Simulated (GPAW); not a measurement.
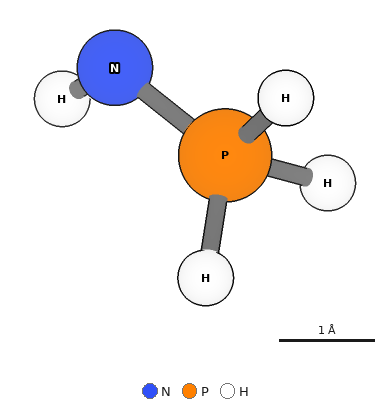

Fig. 1: The structure as given in the input (ball-and-stick view, seen at a tilt). Bond lengths as drawn: H–N 1.01 Å, H–P 1.38 to 1.40 Å and N–P 1.54 Å.

## PNH$_{4}$: molecular dynamics

PNH$_{4}$, SMILES N=[PH3], computed with LDA (PW92)/dzp, RKS, scalar-relativistic datasets (GPAW 26.7.0).

The geometry comes from this level: GFN2-xTB.

Log:
```
DeprecationWarning: Use thermalize_momenta
Time[ps]      Etot[eV]     Epot[eV]     Ekin[eV]    T[K]
0.0000         -26.1085     -26.3427       0.2342   302.0
0.0005         -26.1088     -26.3643       0.2555   329.4
0.0010         -26.1029     -26.3807       0.2779   358.3
0.0015         -26.1104     -26.3944       0.2840   366.2
0.0020         -26.0942     -26.4031       0.3089   398.3
0.0025         -26.0943     -26.4038       0.3095   399.1
0.0030         -26.0867     -26.4041       0.3174   409.2
0.0035         -26.0865     -26.3915       0.3050   393.2
0.0040         -26.0760     -26.3685       0.2926   377.2
0.0045         -26.1253     -26.3558       0.2305   297.2
0.0050         -26.1044     -26.3379       0.2334   301.0
0.0055         -25.9914     -26.3367       0.3453   445.2
0.0060         -25.9949     -26.3274       0.3325   428.7
0.0065         -25.9947     -26.3082       0.3135   404.3
0.0070         -25.9943     -26.2823       0.2879   371.3
0.0075         -26.0049     -26.2517       0.2468   318.3
0.0080         -26.0286     -26.2236       0.1950   251.4
0.0085         -26.0376     -26.2130       0.1754   226.2
0.0090         -26.0380     -26.2244       0.1864   240.3
0.0095         -26.0389     -26.2515       0.2126   274.1
0.0100         -26.0591     -26.2725       0.2133   275.1
```

Trajectory as extended XYZ (Å, eV, eV/Å), 21 frames, from step=0 to step=20:
```
6
Properties=species:S:1:pos:R:3:forces:R:3 step=0 time_fs=0.0 energy=-26.34272 temperature=302.0
N     6.4141    5.3067    6.4864    0.0251  -0.0048   1.2900
P     5.6429    6.2443    5.5368    0.3490  -0.4584   0.2774
H     6.8349    4.5000    6.0521    0.5574  -1.0245  -0.4747
H     4.5000    5.8397    4.8370   -1.0261  -0.2723  -0.6834
H     6.2650    6.9501    4.5000    0.4691   0.6796  -0.9691
H     5.1411    7.2748    6.2976   -0.5759   1.0843   0.5665
6
Properties=species:S:1:pos:R:3:forces:R:3 step=1 time_fs=0.5 energy=-26.36427 temperature=329.4
N     6.4141    5.3045    6.4870    0.0170   0.0246   1.2106
P     5.6435    6.2453    5.5372   -0.0684  -0.5024   0.4567
H     6.8391    4.4996    6.0488    0.5139  -0.9431  -0.4442
H     4.4990    5.8285    4.8230   -0.8301  -0.1808  -0.4908
H     6.2472    6.9431    4.4978    0.6188   0.7916  -1.1240
H     5.1368    7.2925    6.2951   -0.4672   0.8162   0.4069
6
Properties=species:S:1:pos:R:3:forces:R:3 step=2 time_fs=1.0 energy=-26.38074 temperature=358.3
N     6.4140    5.3023    6.4878    0.0676  -0.0472   1.0858
P     5.6440    6.2463    5.5377   -0.3747  -0.4521   0.6246
H     6.8442    4.4969    6.0444    0.4102  -0.7533  -0.3558
H     4.5038    5.8169    4.8078   -0.7287  -0.1220  -0.3519
H     6.2307    6.9380    4.4930    0.7409   0.8688  -1.2217
H     5.1312    7.3121    6.2936   -0.3461   0.4978   0.2278
6
Properties=species:S:1:pos:R:3:forces:R:3 step=3 time_fs=1.5 energy=-26.39439 temperature=366.2
N     6.4138    5.3002    6.4888    0.1638  -0.1967   0.9237
P     5.6443    6.2472    5.5383   -0.6410  -0.3757   0.6782
H     6.8503    4.4924    6.0392    0.2619  -0.4859  -0.2234
H     4.5067    5.8049    4.7917   -0.5981  -0.0538  -0.1919
H     6.2160    6.9349    4.4852    0.8278   0.8997  -1.2411
H     5.1295    7.3329    6.2927   -0.2359   0.1997   0.0648
6
Properties=species:S:1:pos:R:3:forces:R:3 step=4 time_fs=2.0 energy=-26.40311 temperature=398.3
N     6.4118    5.2980    6.4899    0.3577  -0.4604   0.7629
P     5.6454    6.2481    5.5388   -0.9098  -0.2191   0.5955
H     6.8578    4.4867    6.0334    0.0652  -0.1414  -0.0435
H     4.5089    5.7929    4.7751   -0.4522   0.0216  -0.0290
H     6.2039    6.9340    4.4745    0.8494   0.8766  -1.1782
H     5.1279    7.3542    6.2919   -0.1212  -0.0861  -0.0938
6
Properties=species:S:1:pos:R:3:forces:R:3 step=5 time_fs=2.5 energy=-26.40382 temperature=399.1
N     6.4099    5.2957    6.4912    0.5475  -0.7096   0.6038
P     5.6463    6.2490    5.5395   -1.1257  -0.0358   0.4177
H     6.8654    4.4807    6.0275   -0.1199   0.1835   0.1282
H     4.5100    5.7809    4.7585   -0.3015   0.1174   0.1457
H     6.1939    6.9352    4.4609    0.8285   0.7839  -1.0185
H     5.1261    7.3753    6.2909   -0.0217  -0.3707  -0.2291
6
Properties=species:S:1:pos:R:3:forces:R:3 step=6 time_fs=3.0 energy=-26.40411 temperature=409.2
N     6.4079    5.2933    6.4925    0.6835  -0.9120   0.4672
P     5.6471    6.2499    5.5401   -1.2358   0.2258   0.1070
H     6.8726    4.4752    6.0220   -0.2965   0.4756   0.2798
H     4.5104    5.7692    4.7423   -0.1485   0.2088   0.2955
H     6.1993    6.9383    4.4449    0.6983   0.6002  -0.6905
H     5.1160    7.3955    6.2893    0.1049  -0.6383  -0.3651
6
Properties=species:S:1:pos:R:3:forces:R:3 step=7 time_fs=3.5 energy=-26.39145 temperature=393.2
N     6.4061    5.2907    6.4940    0.7731  -1.0513   0.3529
P     5.6478    6.2508    5.5408   -1.2948   0.4586  -0.2357
H     6.8792    4.4708    6.0171   -0.4356   0.6989   0.3947
H     4.5103    5.7580    4.7267   -0.0076   0.2904   0.4148
H     6.2063    6.9429    4.4273    0.5489   0.4164  -0.3722
H     5.1060    7.4141    6.2868    0.2176  -0.8818  -0.4712
6
Properties=species:S:1:pos:R:3:forces:R:3 step=8 time_fs=4.0 energy=-26.36854 temperature=377.2
N     6.4044    5.2881    6.4955    0.8160  -1.1086   0.2644
P     5.6484    6.2518    5.5415   -1.3143   0.6361  -0.5836
H     6.8847    4.4681    6.0131   -0.5331   0.8458   0.4737
H     4.5103    5.7454    4.7121    0.1249   0.3780   0.5243
H     6.2146    6.9484    4.4087    0.3970   0.2495  -0.0716
H     5.0967    7.4308    6.2832    0.3140  -1.0657  -0.5500
6
Properties=species:S:1:pos:R:3:forces:R:3 step=9 time_fs=4.5 energy=-26.35581 temperature=297.2
N     6.4029    5.2855    6.4970    0.8167  -1.0868   0.1949
P     5.6489    6.2532    5.5420   -1.2530   0.6303  -0.9662
H     6.8889    4.4677    6.0103   -0.5854   0.9145   0.5133
H     4.5106    5.7341    4.6988    0.2403   0.4684   0.6235
H     6.2238    6.9549    4.3900    0.2468   0.1021   0.2140
H     5.0881    7.4312    6.2783    0.3327  -1.0725  -0.5352
6
Properties=species:S:1:pos:R:3:forces:R:3 step=10 time_fs=5.0 energy=-26.33788 temperature=301.0
N     6.4016    5.2827    6.4988    0.8291  -1.0744   0.0928
P     5.6494    6.2545    5.5427   -1.1744   0.5972  -1.3207
H     6.8917    4.4695    6.0008   -0.6303   0.9782   0.5742
H     4.5115    5.7238    4.6871    0.3390   0.5340   0.7003
H     6.2337    6.9616    4.3720    0.0980  -0.0448   0.4984
H     5.0802    7.4291    6.2723    0.3350  -1.0426  -0.5024
6
Properties=species:S:1:pos:R:3:forces:R:3 step=11 time_fs=5.5 energy=-26.33670 temperature=445.2
N     6.4004    5.2793    6.5005    0.5417  -0.5675   0.2082
P     5.6497    6.2555    5.5433   -1.0789   0.5436  -1.5970
H     6.8931    4.4939    5.9927   -0.3775   0.5384   0.3814
H     4.5132    5.7144    4.6771    0.4209   0.5820   0.7628
H     6.2438    6.9677    4.3551   -0.0306  -0.1790   0.7576
H     5.0732    7.4241    6.2651    0.3157  -0.9808  -0.4551
6
Properties=species:S:1:pos:R:3:forces:R:3 step=12 time_fs=6.0 energy=-26.32742 temperature=428.7
N     6.3992    5.2758    6.5027    0.1902   0.0100   0.3775
P     5.6500    6.2566    5.5435   -0.9532   0.4335  -1.7982
H     6.8935    4.5196    5.9860   -0.0639   0.0199   0.1197
H     4.5159    5.7065    4.6694    0.4745   0.6209   0.8033
H     6.2539    6.9735    4.3405   -0.1255  -0.2771   0.9424
H     5.0670    7.4168    6.2572    0.2816  -0.8884  -0.3977
6
Properties=species:S:1:pos:R:3:forces:R:3 step=13 time_fs=6.5 energy=-26.30822 temperature=404.3
N     6.3982    5.2723    6.5050   -0.1854   0.5924   0.5977
P     5.6502    6.2577    5.5436   -0.8052   0.2795  -1.9589
H     6.8939    4.5453    5.9795    0.2955  -0.5040  -0.1838
H     4.5197    5.7000    4.6636    0.5028   0.6473   0.8261
H     6.2637    6.9786    4.3281   -0.2082  -0.3595   1.0847
H     5.0615    7.4073    6.2484    0.2282  -0.7461  -0.3117
6
Properties=species:S:1:pos:R:3:forces:R:3 step=14 time_fs=7.0 energy=-26.28227 temperature=371.3
N     6.3971    5.2690    6.5074   -0.5392   1.1128   0.8398
P     5.6504    6.2588    5.5435   -0.6360   0.0870  -2.0847
H     6.8949    4.5699    5.9725    0.6453  -0.9961  -0.4865
H     4.5248    5.6950    4.6597    0.5125   0.6641   0.8271
H     6.2729    6.9828    4.3184   -0.2763  -0.4262   1.2035
H     5.0565    7.3960    6.2388    0.1548  -0.5732  -0.2123
6
Properties=species:S:1:pos:R:3:forces:R:3 step=15 time_fs=7.5 energy=-26.25173 temperature=318.3
N     6.3959    5.2658    6.5098   -0.9147   1.6308   1.0995
P     5.6505    6.2599    5.5431   -0.4338  -0.1546  -2.1721
H     6.8975    4.5920    5.9701    1.0102  -1.4627  -0.8177
H     4.5311    5.6917    4.6577    0.4964   0.6747   0.8049
H     6.2816    6.9860    4.3113   -0.3331  -0.4675   1.2969
H     5.0518    7.3834    6.2285    0.0696  -0.3744  -0.0850
6
Properties=species:S:1:pos:R:3:forces:R:3 step=16 time_fs=8.0 energy=-26.22357 temperature=251.4
N     6.3946    5.2629    6.5094   -1.1997   1.9994   1.3484
P     5.6505    6.2610    5.5437   -0.2466  -0.3780  -2.2984
H     6.9025    4.6107    5.9669    1.3140  -1.8136  -1.0904
H     4.5386    5.6900    4.6588    0.4502   0.6705   0.7569
H     6.2894    6.9881    4.3086   -0.3737  -0.4875   1.3540
H     5.0474    7.3699    6.2193   -0.0425  -0.1572   0.0611
6
Properties=species:S:1:pos:R:3:forces:R:3 step=17 time_fs=8.5 energy=-26.21298 temperature=226.2
N     6.3931    5.2609    6.5093   -1.2980   2.0929   1.4343
P     5.6506    6.2619    5.5442   -0.0552  -0.5802  -2.4001
H     6.9106    4.6255    5.9610    1.4374  -1.9091  -1.1834
H     4.5471    5.6903    4.6618    0.3932   0.6475   0.6885
H     6.2963    6.9895    4.3091   -0.4043  -0.4948   1.3801
H     5.0429    7.3565    6.2102   -0.1554   0.0701   0.2007
6
Properties=species:S:1:pos:R:3:forces:R:3 step=18 time_fs=9.0 energy=-26.22440 temperature=240.3
N     6.3913    5.2592    6.5094   -1.1822   1.9162   1.3205
P     5.6507    6.2627    5.5444    0.1478  -0.7806  -2.4651
H     6.9222    4.6358    5.9524    1.3428  -1.7334  -1.0610
H     4.5566    5.6923    4.6663    0.3126   0.6086   0.6037
H     6.3023    6.9898    4.3129   -0.4189  -0.4787   1.3710
H     5.0379    7.3433    6.2015   -0.2671   0.3064   0.3419
6
Properties=species:S:1:pos:R:3:forces:R:3 step=19 time_fs=9.5 energy=-26.25145 temperature=274.1
N     6.3894    5.2578    6.5098   -0.8767   1.5293   1.0341
P     5.6508    6.2634    5.5444    0.3551  -0.9636  -2.4827
H     6.9370    4.6419    5.9411    1.0370  -1.3583  -0.7407
H     4.5669    5.6957    4.6723    0.2171   0.5553   0.5062
H     6.3073    6.9889    4.3199   -0.4181  -0.4424   1.3254
H     5.0324    7.3308    6.1937   -0.3840   0.5147   0.4771
6
Properties=species:S:1:pos:R:3:forces:R:3 step=20 time_fs=10.0 energy=-26.27245 temperature=275.1
N     6.3873    5.2568    6.5099   -0.7795   1.3879   0.9089
P     5.6509    6.2641    5.5439    0.6002  -1.1683  -2.4115
H     6.9543    4.6447    5.9476    0.9024  -1.1569  -0.6171
H     4.5777    5.7004    4.6791    0.0917   0.4824   0.3870
H     6.3113    6.9869    4.3297   -0.4066  -0.3941   1.2568
H     5.0259    7.3195    6.1866   -0.4790   0.6982   0.5877
```

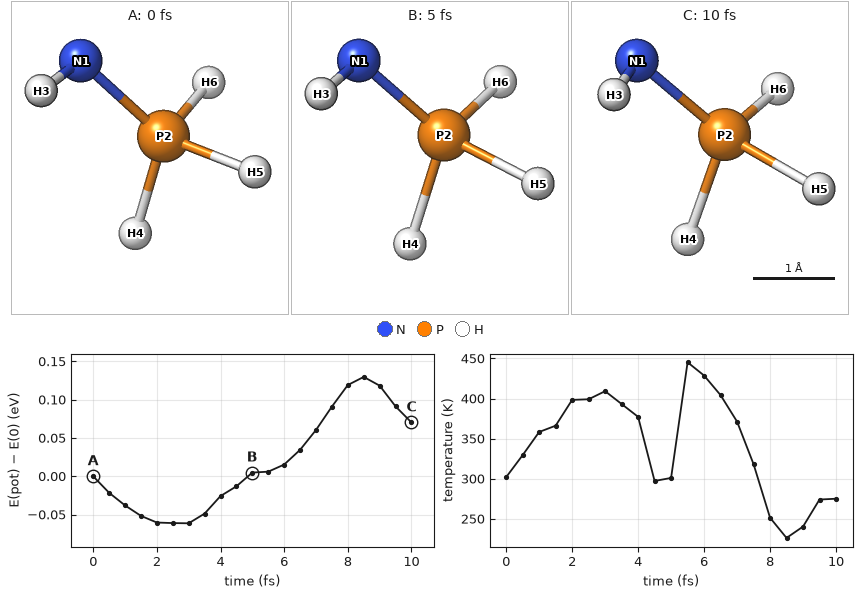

Fig. 2: Frames of the molecular dynamics (ball-and-stick, seen at a tilt) above the curves, on which the letters mark them. The trajectory kept here has 21 frames over 10 fs. The temperature starts at 302 K, ranges from 226 to 445 K and averages 321 K over the second half. The potential energy ends 0.070 eV above its first value. After an unweighted best fit of the last frame on the first, the root-mean-square displacement is 0.10 Å.

This output came from the following input.

Input file (run.py):
```python
import numpy as np
from ase import Atoms, units
from ase.md.andersen import Andersen
from ase.md.velocitydistribution import MaxwellBoltzmannDistribution, Stationary, ZeroRotation
from gpaw import GPAW

system = Atoms(['N', 'P', 'H', 'H', 'H', 'H'],
    positions=[[  0.614450,  -0.712610,   0.868100],
               [ -0.156770,   0.225050,  -0.081540],
               [  1.035260,  -1.519270,   0.433750],
               [ -1.299680,  -0.179570,  -0.781270],
               [  0.465280,   0.930830,  -1.118320],
               [ -0.658550,   1.255570,   0.679280]])
system.center(vacuum=4.5)

dft = GPAW(mode='lcao',
           basis='dzp',
           h=0.2,
           xc='LDA',
           maxiter=120,
           symmetry='off',
           txt='H4NP.txt')
system.calc = dft

rng = np.random.default_rng(774)
MaxwellBoltzmannDistribution(system, temperature_K=300, rng=rng)
Stationary(system)
ZeroRotation(system)
dyn = Andersen(system, timestep=0.5 * units.fs, temperature_K=300, andersen_prob=0.05, rng=rng, trajectory='md.traj', logfile='-')
dyn.run(20)
```

Command:
```bash
python3 -u run.py | tee run.out
```

Results in brief:

```tsv
quantity	value
outcome	finished
mean temperature over the second half	321 K
trajectory	21 frames kept, 10 fs
basis functions (step not recorded)	46
hardware	1 thread of Arm Neoverse V2, 24 GiB of memory available, shared host
wall time	42 s
peak memory	0.48 GiB
```

So short a trajectory is not equilibrated.
